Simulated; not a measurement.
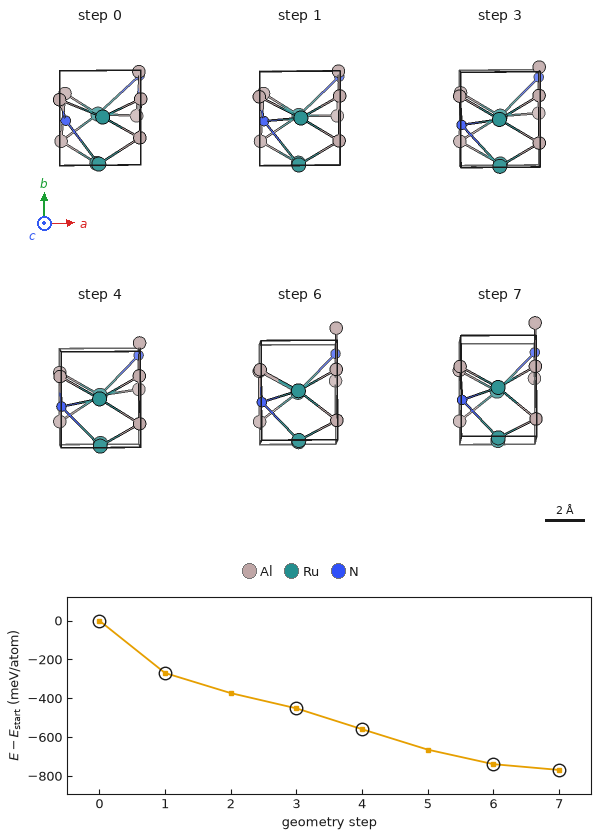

Frames of a relaxation of a crystal of Al3Ru2N (a generated structure, set up in P1) (coarse preliminary run), marked on the history of the run. Style: ball-and-stick. Shown: the cell of the calculation, along the c axis.

Computed with DFT PBE, scalar-relativistic, plane waves, PAW. Set-up: plane-wave cutoff 420 eV; k-point mesh 6 × 4 × 4; occupations gaussian; smearing width 0.2 eV; no spin polarisation; cell and atoms relaxed; force threshold 0.025 eV/Å; at most 60 steps.

**Describe the path.**

The run was cut off at its time limit before the relaxation converged, so the last structure is only a point on the way. The atom that moves furthest relative to the cell is an Al atom (0.98 Å roughly along [0 3 −1]). Largest moves by element: Al 0.98 Å, N 0.94 Å, Ru 0.31 Å. The volume changes by −2.0 %, with a 4.261 → 3.949 Å (−7.3 %), b 4.970 → 5.296 Å (+6.6 %), c 8.616 → 8.590 Å (−0.3 %), α 90.0° → 84.4°, β 91.3° → 90.1°, γ 89.5° → 90.2°. Some distances before and after: Al–Al 2.040 → 3.018 Å, N–Ru 3.722 → 2.793 Å, N–Ru 3.710 → 2.882 Å, N–Ru 3.405 → 2.638 Å. Bond angles that change, for instance: Al–Al–N 67.7° → 127.0°, Al–Al–Al 173.2° → 125.3°, Ru–Al–N 86.4° → 127.4°. The space group stays P1 (No. 1). The energy falls by 769 meV per atom in 7 geometry steps. Largest force component: 7.8 eV/Å at the start, 0.92 eV/Å at the end. The pressure goes from 7.42 to 0.16 GPa. Cost: 9.7 min on 1 thread of Arm Neoverse V1, on a shared host, peak memory 0.67 GiB. From step 0 to 1: an Al atom moves most (0.20 Å), volume −1.2 %, energy −270 meV per atom. From step 1 to 3: an N atom moves most (0.40 Å), volume +2.2 %, energy −182 meV per atom. From step 3 to 4: N atoms move most (0.20 Å), volume +1.6 %, energy −107 meV per atom. From step 4 to 6: an Al atom moves most (0.40 Å), volume −2.5 %, energy −180 meV per atom. From step 6 to 7: an Al atom moves most (0.19 Å), volume −2.0 %, energy −29.8 meV per atom.

| step | E − E(0), meV/atom | largest force component, eV/Å | pressure, GPa | volume, Å³/atom |
| --- | --- | --- | --- | --- |
| 0 | 0.00 | 7.8271 | 7.42 | 15.199 |
| 1 | -269.59 | 2.1827 | 3.20 | 15.015 |
| 2 | -373.05 | 1.2277 | 2.24 | 15.145 |
| 3 | -451.62 | 1.6002 | 2.59 | 15.345 |
| 4 | -559.04 | 1.7119 | 2.61 | 15.593 |
| 5 | -664.21 | 1.6035 | 2.39 | 15.611 |
| 6 | -739.05 | 1.3201 | 1.91 | 15.200 |
| 7 | -768.84 | 0.9161 | 0.16 | 14.900 |
